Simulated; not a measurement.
# WGe2As4 monolayer in a perpendicular field

Wanted: the out-of-plane response of the WGe2As4 monolayer. A positive field points along +c.

Method: plane-wave DFT, PBE-D3(BJ), built-in PAW (set soft_1); PAW set soft_1.

**1. The starting structure**

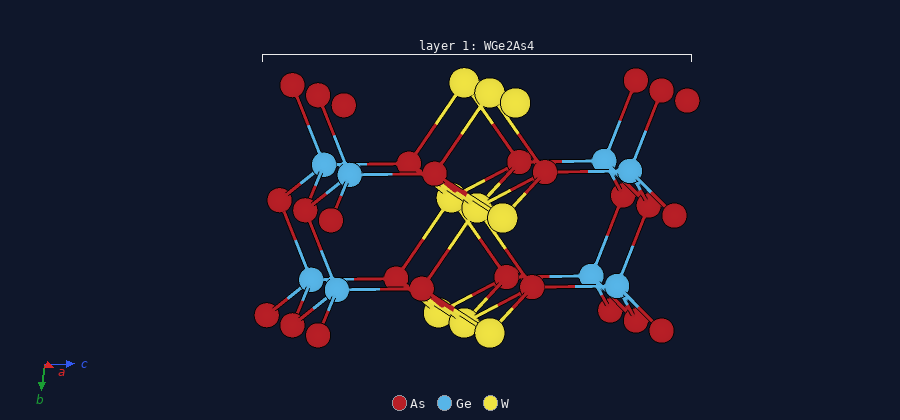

The cell as given, from the side, with the c axis across the page (arsenic red, germanium blue, tungsten yellow). 2×2×1 cells are drawn. Bonds to atoms that aren't drawn are left out. Some periodic images of atoms are drawn too.

The cell holds 7 atoms: 4 As, 2 Ge and 1 W. Its edges and angles: a = 3.730 Å, b = 3.730 Å, c = 49.778 Å, α = 90.0°, β = 90.0°, γ = 120.0°. Vacuum lies along c.

**2. Relaxing the slab**

The starting cell is a guess, so the in-plane lattice and the atoms are relaxed first, with the slab cut off from its images along the normal.

input.yaml

```yaml
crystal:
  lattice:
    - [3.73, 0.0, 0.0]
    - [-1.865, 3.2302747561, 0.0]
    - [0.0, 0.0, 49.7784718071]
  atoms:
    - { symbol: As, position: [0.0, 0.0, 0.4057979136] }
    - { symbol: Ge, position: [0.3333333333, 0.6666666667, 0.4231346983] }
    - { symbol: As, position: [0.3333333333, 0.6666666667, 0.4697411913] }
    - { symbol: W, position: [0.0, 0.0, 0.5] }
    - { symbol: As, position: [0.3333333333, 0.6666666667, 0.5302588087] }
    - { symbol: Ge, position: [0.3333333333, 0.6666666667, 0.5768653017] }
    - { symbol: As, position: [0.0, 0.0, 0.5942020864] }
  periodic: [true, true, false]
kpoints:
  mp_grid: { grid: [12, 12, 1] }
hamiltonian:
  xc: pbe
  dispersion: d3bj
  pseudopotentials: { kind: paw, paw: { folder: soft_1 } }
scf:
  occupations: { method: fermi_dirac, width: 0.05 }
  convergence: { dr2_threshold: 1.0e-09 }
relax:
  f_tol: 0.004
  max_steps: 90
  cell: {}
output:
  write_potential: true
  write_density: true
  volumetric_format: npy
```

On the command line:

```sh
> dft run input.yaml --threads 4 --pin off --max-ram 6144MiB --backend cpu --events-out ev --progress --plain --runs-dir out
```

Numbers of over 12 decimals in the logs are rounded to 6 here.

What it wrote:

```text
Warning: relax.cell: scf.convergence.dr2_threshold = 1e-9 eV is looser than the 1.8640561457e-10 eV advised for a relaxation that steers and ends on the stress (1e-10 eV for each atom of the cell: 7, times the square of relax.cell.stress_2d_tol = 0.05 N/m over 19.4 Å (the atoms' height at the walk's start and 5 Å past either face), 2.580e-2 GPa, over a crystal's default 0.05). What an SCF threshold leaves in a stress goes as its square root, and in the free energy as the threshold itself, and one threshold admits the most on a small cell: [figures from the program's tests cut] Set scf.convergence.dr2_threshold to 1.8640561457e-10 eV or tighter. [rest of the remark cut]
Engine: dft, aarch64-unknown-linux-gnu
Pseudopotentials: kind: paw
Pseudopotential: As, paw, valence charge 15, recommended cutoff 420 eV (normal), soft_1/As.paw
Pseudopotential: Ge, paw, valence charge 14, recommended cutoff 420 eV (normal), soft_1/Ge.paw
Pseudopotential: W, paw, valence charge 14, recommended cutoff 420 eV (normal), soft_1/W.paw
Functional definition: PBE
  parameter kappa = 0.804
  parameter beta = 0.066725
  exchange = pbe_x(kappa = kappa, mu = beta*pi^2/3)
  correlation = pbe_c(beta = beta)
Crystal: 7 atoms, lattice volume = 599.777 Å³
Basis set: ecut = 420 eV, 11771 PW (Γ), exchange–correlation on 50×50×720 points (8 copies of the dense FFT grid, shifted against one another)
Bands: 62, of which v1, the nominal top of the filled ones, is band 51 counted from 1 (50 counted from 0)
Symmetry: 12 space group operations
Space group: P-6m2 (ITA 187), of the structure as read, at distance tolerance 8.4e-5 Å
k-points: 19 of 144 (time reversal used)
Non-local potential: As, projectors of the file, l = 0: 2, l = 1: 2, l = 2: 3, l = 3: 1
Non-local potential: Ge, projectors of the file, l = 0: 2, l = 1: 2, l = 2: 3, l = 3: 1
Non-local potential: W, projectors of the file, l = 0: 3, l = 1: 2, l = 2: 2, l = 3: 1
PAW form: soft (Blöchl's): semilocal exchange-correlation on the pseudo side does not see the compensation charge
PAW one-centre angular grid: As, 590 points (default); XC on 64 Gauss nodes
PAW one-centre angular grid: Ge, 590 points (default); XC on 64 Gauss nodes
PAW one-centre angular grid: W, 590 points (default); XC on 64 Gauss nodes
Initial density: superposition of atomic densities (neutral atoms: chi_scale 0, normalization atom)
Initial wavefunctions: pseudopotential atomic-orbital guess
Functional: x = pbe(κ = 0.804, μ = 0.219515), c = pbe(β = 0.066725)
SCF iter   1: F=—  HF=-38402.166894 eV  |F-HF|=—  |Δ(HF+E_count)|=         —  Δρ=1.90e-2  dr2=3.27e0  ethr=3.10e-3  ⟨swp⟩=12.2  Hψ=6270  notcnv=0  defer=4
preconditioner: auto → LDOS  [insulator: Δε(μ)=0.360 eV  Ē_g=8.991 eV  σ=0.050 eV  W_gap=0.94  n_scr=86 (ndim 8)  ℏωp=8.8 eV  f_vac=0.733  D(μ)=0.06/eV (n_scr^D=2)  ε∞_Penn≈2.0  β→1.0]
SCF iter   2: F=—  HF=-38405.098461 eV  |F-HF|=—  |Δ(HF+E_count)|=    2.93e0  Δρ=2.55e-2  dr2=8.16e1  ethr=3.10e-3  ⟨swp⟩=4.7  Hψ=2863  notcnv=0  defer=75  recentre
SCF iter   3: F=—  HF=-38401.772165 eV  |F-HF|=—  |Δ(HF+E_count)|=    3.33e0  Δρ=1.09e-2  dr2=1.31e0  ethr=3.10e-3  ⟨swp⟩=4.9  Hψ=2540  notcnv=0  defer=62
SCF iter   4: F=—  HF=-38401.614999 eV  |F-HF|=—  |Δ(HF+E_count)|=   1.57e-1  Δρ=2.05e-3  dr2=1.42e-1  ethr=1.29e-3  ⟨swp⟩=3.8  Hψ=1954  notcnv=0  defer=71
SCF iter   5: F=—  HF=-38401.586252 eV  |F-HF|=—  |Δ(HF+E_count)|=   2.87e-2  Δρ=1.07e-3  dr2=5.06e-2  ethr=1.40e-4  ⟨swp⟩=4.1  Hψ=2180  notcnv=0  defer=71
SCF iter   6: F=—  HF=-38401.580379 eV  |F-HF|=—  |Δ(HF+E_count)|=   5.87e-3  Δρ=4.66e-4  dr2=9.31e-3  ethr=4.96e-5  ⟨swp⟩=2.8  Hψ=1803  notcnv=0  defer=71
SCF iter   7: F=—  HF=-38401.580020 eV  |F-HF|=—  |Δ(HF+E_count)|=   3.58e-4  Δρ=1.67e-4  dr2=1.47e-3  ethr=9.13e-6  ⟨swp⟩=2.1  Hψ=1275  notcnv=0  defer=71
SCF iter   8: F=—  HF=-38401.579950 eV  |F-HF|=—  |Δ(HF+E_count)|=   7.06e-5  Δρ=7.34e-5  dr2=1.63e-4  ethr=1.44e-6  ⟨swp⟩=2.8  Hψ=1741  notcnv=0  defer=71
SCF iter   9: F=—  HF=-38401.579939 eV  |F-HF|=—  |Δ(HF+E_count)|=   1.09e-5  Δρ=2.82e-5  dr2=2.47e-5  ethr=1.59e-7  ⟨swp⟩=2.7  Hψ=1983  notcnv=0  defer=71
SCF iter  10: F=—  HF=-38401.579923 eV  |F-HF|=—  |Δ(HF+E_count)|=   1.55e-5  Δρ=6.61e-6  dr2=3.49e-7  ethr=2.42e-8  ⟨swp⟩=3.0  Hψ=1727  notcnv=0  defer=71
SCF iter  11: F=—  HF=-38401.579952 eV  |F-HF|=—  |Δ(HF+E_count)|=   2.89e-5  Δρ=3.17e-6  dr2=4.98e-8  ethr=3.42e-10  ⟨swp⟩=3.7  Hψ=2670  notcnv=0  defer=71
SCF iter  12: F=—  HF=-38401.579952 eV  |F-HF|=—  |Δ(HF+E_count)|=   7.28e-8  Δρ=8.55e-7  dr2=3.33e-9  ethr=4.88e-11  ⟨swp⟩=3.1  Hψ=1986  notcnv=0  defer=71
SCF iter  13: F=-38401.579952 eV  HF=-38401.579952 eV  |F-HF|=1.31e-10  |Δ(HF+E_count)|=   1.22e-8  Δρ=1.68e-7  dr2=1.93e-10  ethr=1.00e-12  ⟨swp⟩=11.2  Hψ=8175  notcnv=0
SCF 1 converged in 13 iterations: F = -38401.579952 eV  dr2 = 1.93e-10
  greatest PAW one-centre occupation: 0.999 electrons in one spin orbital (limit 2), on the As atom at site 4 (counted from 0), in its partial waves of l = 2
relax step   1: F+E_penalty+E_count = -38401.57995228 eV  Δ(F+E_penalty+E_count) = +0.000e0 eV  max|allowed force component| = 2.749e0 eV/Å  Δτ_max = 0.0000 Å  P = -0.187 N/m  Ω = 599.777 Å³  fix = [c, alpha, beta]  reactions: c -0.000 N/m  (13 SCF iters, accepted)
Crystal: 7 atoms, lattice volume = 587.177 Å³
Basis set: ecut = 420 eV, 11531 PW (Γ), exchange–correlation on 50×50×720 points (8 copies of the dense FFT grid, shifted against one another)
Initial density: handed on by an earlier stage of this run
Initial wavefunctions: those handed on with the density
iter 1 solved again at ethr=3.90e-4 eV; its pass at ethr=3.10e-3 eV (dr2=3.98e-1 eV) is discarded
SCF iter   1: F=—  HF=-38402.587423 eV  |F-HF|=—  |Δ(HF+E_count)|=         —  Δρ=6.80e-3  dr2=4.03e-1  ethr=3.90e-4  ⟨swp⟩=3.9  Hψ=7601  notcnv=0
preconditioner: auto → LDOS  [insulator: Δε(μ)=0.124 eV  Ē_g=8.750 eV  σ=0.050 eV  W_gap=0.52  n_scr=86 (ndim 8)  ℏωp=8.9 eV  f_vac=0.730  D(μ)=0.47/eV (n_scr^D=6)  ε∞_Penn≈2.0  β→1.0]
SCF iter   2: F=—  HF=-38402.760946 eV  |F-HF|=—  |Δ(HF+E_count)|=   1.74e-1  Δρ=6.43e-3  dr2=1.55e0  ethr=3.90e-4  ⟨swp⟩=6.5  Hψ=3600  notcnv=0  defer=22  recentre
SCF iter   3: F=—  HF=-38402.505833 eV  |F-HF|=—  |Δ(HF+E_count)|=   2.55e-1  Δρ=2.42e-3  dr2=1.00e-1  ethr=3.90e-4  ⟨swp⟩=5.5  Hψ=2738  notcnv=0  defer=77
SCF iter   4: F=—  HF=-38402.494480 eV  |F-HF|=—  |Δ(HF+E_count)|=   1.14e-2  Δρ=6.60e-4  dr2=7.77e-3  ethr=9.84e-5  ⟨swp⟩=3.9  Hψ=1908  notcnv=0  defer=77
[...]
SCF iter   9: F=—  HF=-38402.713758 eV  |F-HF|=—  |Δ(HF+E_count)|=   5.12e-7  Δρ=3.05e-6  dr2=6.66e-8  ethr=8.03e-10  ⟨swp⟩=2.9  Hψ=2236  notcnv=0  defer=68
SCF iter  10: F=—  HF=-38402.713758 eV  |F-HF|=—  |Δ(HF+E_count)|=   1.51e-8  Δρ=1.34e-6  dr2=7.94e-9  ethr=6.53e-11  ⟨swp⟩=3.0  Hψ=2497  notcnv=0  defer=68
SCF iter  11: F=—  HF=-38402.713758 eV  |F-HF|=—  |Δ(HF+E_count)|=   5.24e-9  Δρ=4.11e-7  dr2=3.10e-9  ethr=7.78e-12  ⟨swp⟩=3.0  Hψ=1957  notcnv=0  defer=68
SCF iter  12: F=-38402.713758 eV  HF=-38402.713758 eV  |F-HF|=7.57e-10  |Δ(HF+E_count)|=   1.00e-9  Δρ=8.47e-8  dr2=8.18e-11  ethr=1.00e-12  ⟨swp⟩=9.4  Hψ=8177  notcnv=0
SCF 3 converged in 12 iterations: F = -38402.713758 eV  dr2 = 8.18e-11
relax step   3: F+E_penalty+E_count = -38402.71375831 eV  Δ(F+E_penalty+E_count) = -2.204e-1 eV  max|allowed force component| = 2.052e-1 eV/Å  Δτ_max = 0.1989 Å  P = -0.537 N/m  Ω = 570.817 Å³  energy of the carried Pulay correction = +1.985e-3 eV  fix = [c, alpha, beta]  reactions: c -0.000 N/m  (12 SCF iters, accepted)
[...]
relax step   4: F+E_penalty+E_count = -38402.71670433 eV  Δ(F+E_penalty+E_count) = -2.946e-3 eV  max|allowed force component| = 6.110e-2 eV/Å  Δτ_max = 0.0065 Å  P = -0.160 N/m  Ω = 570.463 Å³  energy of the carried Pulay correction = +2.010e-3 eV  fix = [c, alpha, beta]  reactions: c -0.000 N/m  (9 SCF iters, accepted)
[...]
relax step   5: F+E_penalty+E_count = -38402.71700695 eV  Δ(F+E_penalty+E_count) = -3.026e-4 eV  max|allowed force component| = 1.704e-3 eV/Å  Δτ_max = 0.0040 Å  P = -0.016 N/m  Ω = 570.131 Å³  energy of the carried Pulay correction = +2.033e-3 eV  fix = [c, alpha, beta]  reactions: c -0.000 N/m  (9 SCF iters, accepted)
Initial wavefunctions: pseudopotential atomic-orbital guess (no wavefunctions were taken with the density)
iter 1 solved again at ethr=6.70e-7 eV; its pass at ethr=3.10e-3 eV (dr2=6.84e-4 eV) is discarded
SCF iter   1: F=—  HF=-38402.715402 eV  |F-HF|=—  |Δ(HF+E_count)|=         —  Δρ=2.90e-5  dr2=8.21e-7  ethr=6.70e-7  ⟨swp⟩=6.6  Hψ=10675  notcnv=0
eigensolver tolerance schedule: the retry pair's looser diagonalisation over-reported the residual by 831.97 of it (diagonalisation noise at 0.22 of the residual, at the tolerance the schedule requests for it); recorded, not acted on — ethr = c·dr2/N_el stays at c = 1.0e-1
preconditioner: auto → Resta (q_TF=auto, 2.048 Å⁻¹)  ε∞=2.1  [insulator: Δε(μ)=0.616 eV  Ē_g=8.649 eV  σ=0.050 eV  W_gap=1.00  n_scr=74 (ndim 8)  ℏωp=9.1 eV  f_vac=0.723  D(μ)=0.01/eV (n_scr^D=0)  ε∞_Penn≈2.1  vacuum switching on, ρ_ref=5.4e-3 e/Å³]
SCF iter   2: F=—  HF=-38402.715428 eV  |F-HF|=—  |Δ(HF+E_count)|=   2.61e-5  Δρ=1.63e-5  dr2=3.26e-7  ethr=8.05e-10  ⟨swp⟩=4.3  Hψ=3405  notcnv=0
SCF iter   3: F=—  HF=-38402.715428 eV  |F-HF|=—  |Δ(HF+E_count)|=   4.51e-7  Δρ=4.05e-6  dr2=1.95e-8  ethr=3.19e-10  ⟨swp⟩=2.9  Hψ=1904  notcnv=0
SCF iter   4: F=—  HF=-38402.715428 eV  |F-HF|=—  |Δ(HF+E_count)|=   2.61e-8  Δρ=7.93e-7  dr2=3.28e-8  ethr=1.91e-11  ⟨swp⟩=3.0  Hψ=2527  notcnv=0
SCF iter   5: F=—  HF=-38402.715428 eV  |F-HF|=—  |Δ(HF+E_count)|=   3.51e-9  Δρ=4.34e-7  dr2=5.36e-9  ethr=1.91e-11  ⟨swp⟩=2.9  Hψ=1673  notcnv=0
SCF iter   6: F=-38402.715428 eV  HF=-38402.715428 eV  |F-HF|=8.29e-10  |Δ(HF+E_count)|=  1.02e-10  Δρ=1.89e-7  dr2=1.83e-10  ethr=1.00e-12  ⟨swp⟩=13.1  Hψ=9425  notcnv=0
SCF 6 converged in 6 iterations: F = -38402.715428 eV  dr2 = 1.83e-10
relax step   6: F+E_penalty+E_count = -38402.71542814 eV  Δ(F+E_penalty+E_count) = +1.579e-3 eV  max|allowed force component| = 1.580e-3 eV/Å  Δτ_max = 0.0000 Å  P = -0.034 N/m  Ω = 570.131 Å³  fix = [c, alpha, beta]  reactions: c -0.000 N/m  stress off target by 3.38e-2 N/m on what of the cell is left free  SCF on the basis re-selected at this cell (its energy is not comparable with the rows above)  (6 SCF iters)
basis re-selected at this cell: Δ(F+E_penalty+E_count) = +1.579e-3 eV, ΔP = -0.018 N/m vs the last step (what re-selecting the basis moved, of the pressure what is left beyond the Pulay correction that the steps carried, after the strain that the cell walked since its last selection, with what the two solves' SCF thresholds leave and, on support functions, any second-order correction that the steps lacked; it is no m [...]
WARN: The output density's exchange-correlation potential varies sharply where the density is thin. Do not read a vacuum level from v_tot or v_xc, or from such a field of the output density. On a cell that repeats whose density bears no net charge and no dipole along the vacuum's axis use v_es (v_loc + v_h of the components); under efield.dipole_correction with no amplitude use v_es + v_field, which holds any externa [...]
SCF converged after 6 iterations
Free energy (F): -38402.715428 eV
Harris-Foulkes:  -38402.715428 eV  (|F-HF|=8.29e-10)
Internal energy: -38402.715286 eV  (E = F + TS)
E sigma→0 (E₀):  -38402.715357 eV
Entropy (-TS):   -0.000142 eV (-0.020 meV/atom)
Fermi energy:    -4.582883 eV
--- Per-component energies (eV) ---
  E_band       = -2950.911672
  E_kinetic    = 997.186367
  E_local      = -699827.847097  (includes V_loc(G=0)·N_el)
  E_nonlocal   = -1160.270128
  E_hartree    = 349446.104918
  E_xc         = -691.965597
  E_vxc        = -655.757685  (∫ρ·V_xc dr)
  E_paw        = -20659.568467  (= ΣΔE_a)
  E_vpaw       = -1196.436777  (= ΣTr[D̂ρ^β])
  E_aug_tail   = 0.000149  (compensation charges beyond the density's cutoff)
  E_ewald      = 333496.073168
  E_disp       = -2.428599  (pairwise vdW)
  E_smearing   = -0.000142  (= −TS)
  E_closure    = 0.000000  (closes the sum)
  Σ components = -38402.715428   (vs F -38402.715428, Δ=0.00e0)
--- Forces (eV/Å), atoms counted from 1 ---
  atom   1  As     0.00000000    -0.00000000     0.00016969
  atom   2  Ge    -0.00000000     0.00000000    -0.00157983
  atom   3  As    -0.00000000     0.00000000     0.00134635
  atom   4  W     -0.00000000     0.00000000     0.00000000
  atom   5  As    -0.00000000     0.00000000    -0.00134635
  atom   6  Ge     0.00000000     0.00000000     0.00157983
  atom   7  As     0.00000000    -0.00000000    -0.00016969
  max |Σ_I F_I| component: 3.56e-16 eV/Å
--- 2D stress c σ (N/m, compression-positive) ---
       -0.033813      -0.000000       0.000000
       -0.000000      -0.033813       0.000000
        0.000000       0.000000      -0.000000
  P = ½ c Tr σ = -0.0338 N/m
--- Band table (eV; the first three rows and the last of 19) ---
  k-point 0: bands = [... 47 lower, -5.0290, -4.9902, -4.9902, -4.9584, -2.6587, -2.6532, -1.9009, -1.9009, ... 7 higher]
  k-point 1: bands = [... 47 lower, -5.6265, -5.2336, -5.1876, -4.9424, -2.4436, -2.3482, -1.8627, -1.7635, ... 7 higher]
  k-point 2: bands = [... 47 lower, -5.7869, -5.6844, -5.6273, -5.1137, -2.8680, -2.7507, -2.0526, -1.8355, ... 7 higher]
  k-point 18: bands = [... 47 lower, -7.4519, -6.6188, -5.9197, -4.8772, -4.2616, -4.0498, -2.9667, -2.9232, ... 7 higher]
  the weakly bound empty levels are not read free of the cell's end (no_gap_told)
--- Relaxed structure (5 steps of the walk, 5 accepted, 1 SCFs on fresh bases) ---
  F+E_penalty+E_count = -38402.71542814 eV   max|allowed force component| = 1.580e-3 eV/Å   (the final SCF, on the basis selected at the relaxed cell)
  cell:  # Å, volume = 570.1315 Å³
    - [3.636649, -5.182005529213286e-18, 0]
    - [-1.818325, 3.149431, 0]
    - [0, 0, 49.7784718071]
  atoms:
    - { symbol: As, position: [1.2540898127535277e-17, -5.1357255561990634e-17, 0.397831] }
    - { symbol: Ge, position: [0.333333, 0.666667, 0.421723] }
    - { symbol: As, position: [0.333333, 0.666667, 0.470509] }
    - { symbol: W, position: [1.0573552618554996e-17, -5.1357255561990634e-17, 0.5] }
    - { symbol: As, position: [0.333333, 0.666667, 0.529491] }
    - { symbol: Ge, position: [0.333333, 0.666667, 0.578277] }
    - { symbol: As, position: [8.606207109574691e-18, -5.1357255561990634e-17, 0.602169] }
```

Run time: 2.1 min. Hardware: 4 threads of Arm Neoverse V2, shared host; peak memory 1.4 GiB; 8.1 min of CPU time.

Relaxation path:

| step | energy less that of the first step (eV) | largest force component (eV/Å) | volume (Å³) |
| --- | --- | --- | --- |
| 1 | 0.0000 | 2.7494 | 599.78 |
| 2 | -0.9134 | 1.2758 | 587.18 |
| 3 | -1.1338 | 0.2052 | 570.82 |
| 4 | -1.1368 | 0.0611 | 570.46 |
| 5 | -1.1371 | 0.0017 | 570.13 |
| 6* | -1.1355 | 0.0016 | 570.13 |

Relaxation steps marked * repeat the geometry before them on a plane-wave basis chosen anew for their cell, so energy and pressure can jump there.

The run keeps the 12 symmetry operations that it works with, so distortions that break them were not tested.

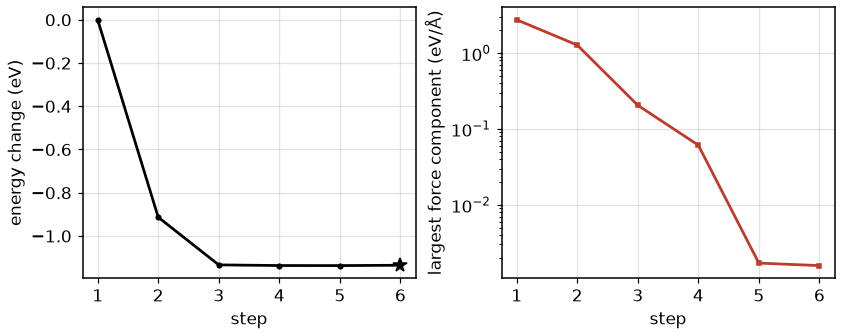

Energy and largest force along the relaxation. Stars mark steps on a basis chosen anew.

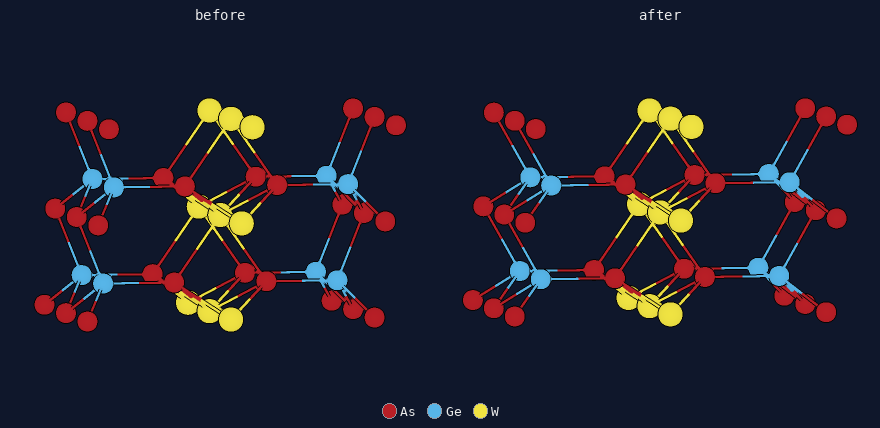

Before and after, at one scale. Bonds to atoms that aren't drawn are left out.

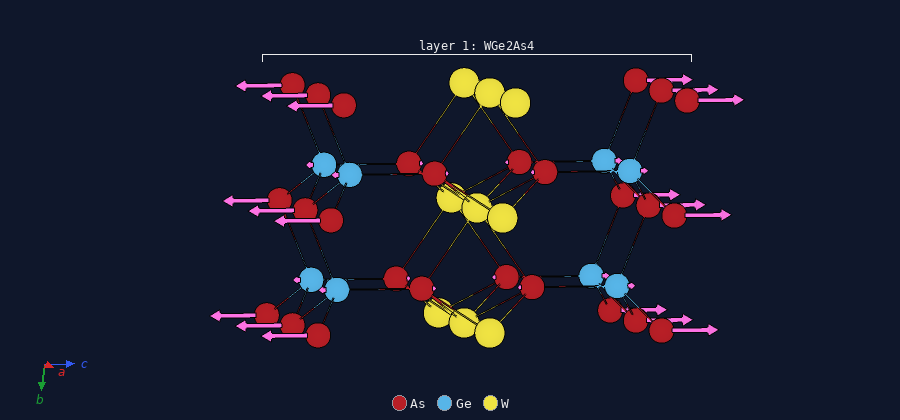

Displacements in the relaxation, exaggerated, measured against the changing cell; the longest in the cell stands for 0.40 Å. Bonds to atoms that aren't drawn are left out. 2×2×1 cells are drawn. Some periodic images of atoms are drawn too.

| cell as run | before | after | change |
| --- | --- | --- | --- |
| a (Å) | 3.730 | 3.637 | -2.5 % |
| b (Å) | 3.730 | 3.637 | -2.5 % |

The atoms that moved most (Å, along periodic axes as changes of fractional coordinates times the final cell, across vacuum about the mean position):

```
atom     dx     dy      dz  length
 As7  0.000  0.000   0.397   0.397
 As1  0.000  0.000  -0.397   0.397
 Ge6  0.000  0.000   0.070   0.070
 Ge2  0.000  0.000  -0.070   0.070
 As3  0.000  0.000   0.038   0.038
 As5  0.000  0.000  -0.038   0.038
```

This step gave:

```yaml
energy_at_zero_smearing: -38402.7154 eV
```

The lattice constant a goes from 3.730 to 3.637 Å.

(Continued in part 2 of 2.)

[Logs are printed without paths, hosts, clocks, repeated set-up lines and the standing remarks that a program may print on its own settings, such as how far it seeks lower states.]

[Hosts, paths, dates, database ids (printed as entryN), source tags and the programs' standing remarks are cut or masked in the printed files.]

[Maps of the electrostatic potential energy from the program leave out the sawtooth potential of an applied field or a dipole correction, so their vacuum need not be flat; planar profiles and work functions include it.]
